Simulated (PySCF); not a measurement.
C5H14AlN: NMR shielding calculation

C5H14AlN, SMILES C[N+]1(C)CC[CH2][AlH2-]1, computed with GIAO PBE0/pcSseg-1 NMR shielding, non-relativistic, IEF-PCM tetrahydrofuran (PySCF 2.14.0).

The geometry comes from this level: PBE0-D3(BJ)/def2-SVP. It belongs to a series of runs on one base structure; here: solvent tetrahydrofuran. Figures and captions count atoms from 1; the log counts them from 0 in places.

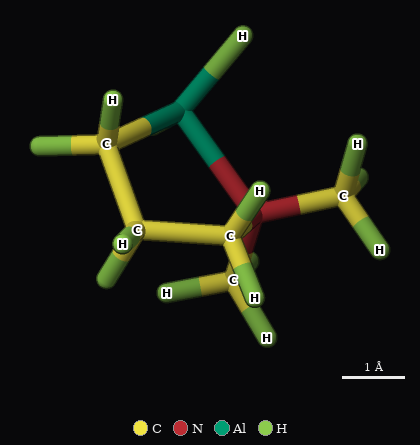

Figure 1. The structure as given in the input (stick view, seen at a tilt). Sticks mark near contacts.

## Key numbers

- outcome: converged
- total energy: −495.690073 hartree
- HOMO: −6.91 eV
- LUMO: 0.67 eV
- dipole moment: 5.62 D
- isotropic shielding, C: 120.2 to 181.5 ppm
- isotropic shielding, N: 215.9 ppm
- isotropic shielding, Al: 393.8 ppm
- isotropic shielding, H: 27.6 to 31.2 ppm
- hardware: 1 CPU thread, shared host
- wall time: 76 s
- peak memory: 1.1 GiB

## The input
```
{"job": {"kind": "nmr", "xc": "PBE0", "basis": "pcSseg-1", "solvent": "tetrahydrofuran", "pop": false}, "charge": 0, "multiplicity": 1}
C      1.059776    -0.315896    -0.988223
N      0.482742     0.340806     0.189264
C      1.551723     0.838392     1.057746
C     -0.420665    -0.576366     0.925064
C     -1.737121    -0.758213     0.180469
C     -2.364180     0.607970    -0.127695
Al    -0.829402     1.859909    -0.427623
H      1.682427     0.400260    -1.539907
H      1.674260    -1.183552    -0.688430
H      0.264126    -0.655327    -1.662968
H      1.115915     1.373091     1.911633
H      2.183843     1.542646     0.499277
H      2.181080     0.008258     1.425750
H      0.100796    -1.532369     1.121173
H     -0.621586    -0.104218     1.900627
H     -2.384109    -1.413910     0.790033
H     -1.555233    -1.319295    -0.752181
H     -2.946846     0.955745     0.743940
H     -3.078366     0.532183    -0.962964
H     -0.317852     2.177069    -1.918756
H     -0.578860     2.993601     0.686825
```

The first line tells a small driver script what to run in PySCF; the rest is the geometry in Å.

Command:
```bash
OMP_NUM_THREADS=1 python <driver script> task.json out
```

## What the program printed
```
coarse grid: 16800 points
cycle   1  E = -495.6005311340  dE =  4.303e-01  |g| = 4.195e-01  |ddm| = 3.822e+00
cycle   2  E = -495.5875690161  dE =  1.296e-02  |g| = 4.860e-01  |ddm| = 8.557e-01
cycle   3  E = -495.6490863173  dE = -6.152e-02  |g| = 4.472e-02  |ddm| = 4.815e-01
cycle   4  E = -495.6495056705  dE = -4.194e-04  |g| = 1.810e-02  |ddm| = 5.147e-02
cycle   5  E = -495.6495765944  dE = -7.092e-05  |g| = 6.341e-03  |ddm| = 1.925e-02
cycle   6  E = -495.6495852655  dE = -8.671e-06  |g| = 1.815e-03  |ddm| = 6.046e-03
final grid: 154136 points
cycle   7  E = -495.6900499949  dE = -3.853e-05  |g| = 9.230e-03  |ddm| = 3.017e-02
cycle   8  E = -495.6900378058  dE =  1.219e-05  |g| = 1.158e-02  |ddm| = 1.837e-02
cycle   9  E = -495.6900723670  dE = -3.456e-05  |g| = 1.010e-03  |ddm| = 1.042e-02
cycle  10  E = -495.6900725613  dE = -1.944e-07  |g| = 2.418e-04  |ddm| = 7.260e-04
cycle  11  E = -495.6900725718  dE = -1.048e-08  |g| = 6.245e-05  |ddm| = 1.855e-04
cycle  12  E = -495.6900725726  dE = -7.518e-10  |g| = 2.447e-05  |ddm| = 6.852e-05
```

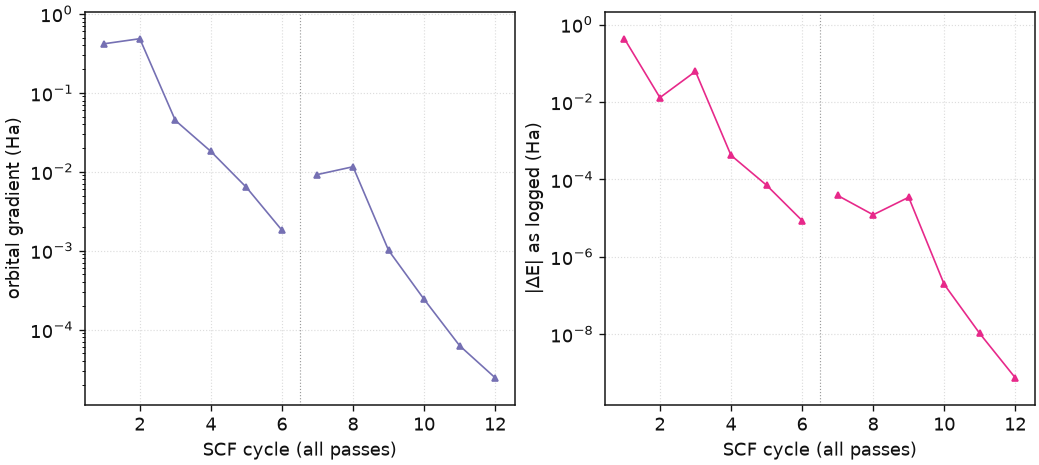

Figure 2. Convergence of the self-consistent field: orbital gradient and size of the energy change against the SCF cycle. The dotted line marks the change from a coarse to the final integration grid. The first 6 cycles use a coarse grid, the final grid takes over at cycle 7, and the field converges after 12 cycles in all.

```
converged SCF energy = -495.6900725726

GIAO shielding tensors (ppm)
atom      isotropic    diamagn.    paramagn.     s11        s22        s33       span
  0 C      140.220     249.153    -108.933    109.328    132.035    179.298     69.970
  1 N      215.938     320.989    -105.052    194.184    213.395    240.233     46.049
  2 C      135.598     246.690    -111.092    107.291    118.850    180.652     73.361
  3 C      120.166     250.028    -129.862     89.731    116.286    154.480     64.749
  4 C      158.520     247.493     -88.973    138.129    164.206    173.227     35.098
  5 C      181.523     249.904     -68.380    164.255    176.786    203.528     39.273
  6 Al     393.829     795.647    -401.818    368.663    400.879    411.944     43.281
  7 H       28.802      30.918      -2.115     24.564     26.435     35.408     10.844
  8 H       29.482      30.899      -1.416     25.769     26.462     36.216     10.447
  9 H       28.467      31.515      -3.047     23.548     27.528     34.327     10.779
 10 H       28.627      30.147      -1.519     24.146     26.619     35.117     10.971
 11 H       28.543      29.451      -0.908     24.375     25.770     35.483     11.107
 12 H       28.918      29.579      -0.661     25.212     26.133     35.408     10.196
 13 H       28.924      32.294      -3.370     24.532     28.127     34.113      9.581
 14 H       28.823      32.830      -4.007     24.191     28.390     33.888      9.697
 15 H       29.371      29.626      -0.255     23.657     27.403     37.053     13.396
 16 H       29.512      31.640      -2.128     25.137     28.551     34.850      9.713
 17 H       31.121      29.910       1.211     27.012     27.973     38.378     11.365
 18 H       31.178      29.440       1.738     26.460     28.071     39.003     12.543
 19 H       27.570      30.790      -3.221     24.351     26.312     32.046      7.695
 20 H       27.560      30.946      -3.386     24.309     26.270     32.101      7.792
```

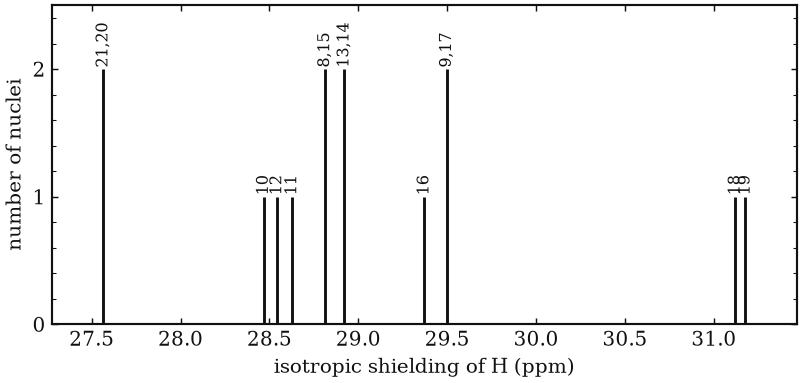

Figure 3. Isotropic shieldings of the hydrogen nuclei in this fixed geometry, labelled by atom number; shielding grows to the right, so chemical shift grows to the left. The least shielded is H21 (27.6 ppm), the most shielded H19 (31.2 ppm).

Hardware used: one thread of Intel Xeon at 2.5 GHz. The machine was shared with other jobs.
